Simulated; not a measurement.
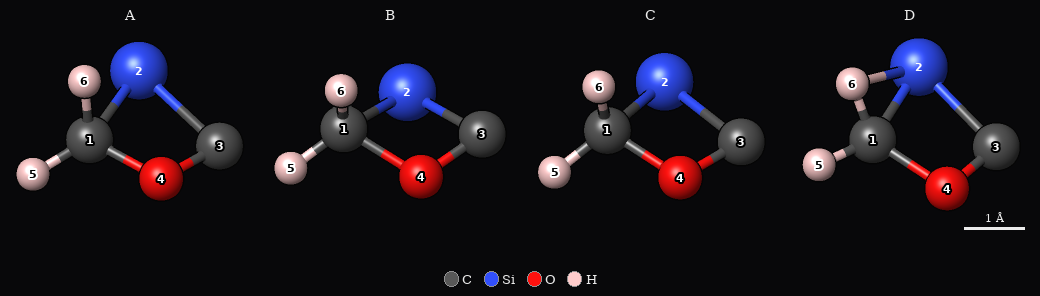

4 geometries from one relaxation of C₂H₂OSi, in shuffled order. The picture is a ball-and-stick view, seen from a free direction.



Level of theory: RKS PBE-D4/def2-SVP. (force threshold 0.03 eV/Å; at most 250 steps)

Put them in the order of the run, from the start to the converged end.

D, A, C, B. They are steps 0, 2, 4, 9, at +230.7 kJ/mol, +62.4 kJ/mol, +21.3 kJ/mol relative to the last. The energy falls by 230.7 kJ/mol in 9 geometry steps. The largest force component goes from 4.5 to 0.011 eV/Å. H6 moves most after the best rigid fit: 0.70 Å. Largest moves by element: H 0.70 Å, Si 0.59 Å, C 0.27 Å, O 0.27 Å. Among the contacts that change: Si2–H6 1.788 → 2.672 Å, Si2–O4 2.568 → 2.242 Å, C1–Si2 1.768 → 1.969 Å, Si2–C3 2.054 → 1.960 Å. Among the angles between lasting bonds that change: Si2–C1–H6 73.7° → 118.1°, O4–C1–H6 128.6° → 103.9°, H5–C1–H6 86.8° → 111.4°. Among other motions, torsion angles change about C3–O4 by about 35°, Si2–C3 by about 25°. The run took 13 s on 2 threads of Arm Neoverse V1, with other jobs on the host.
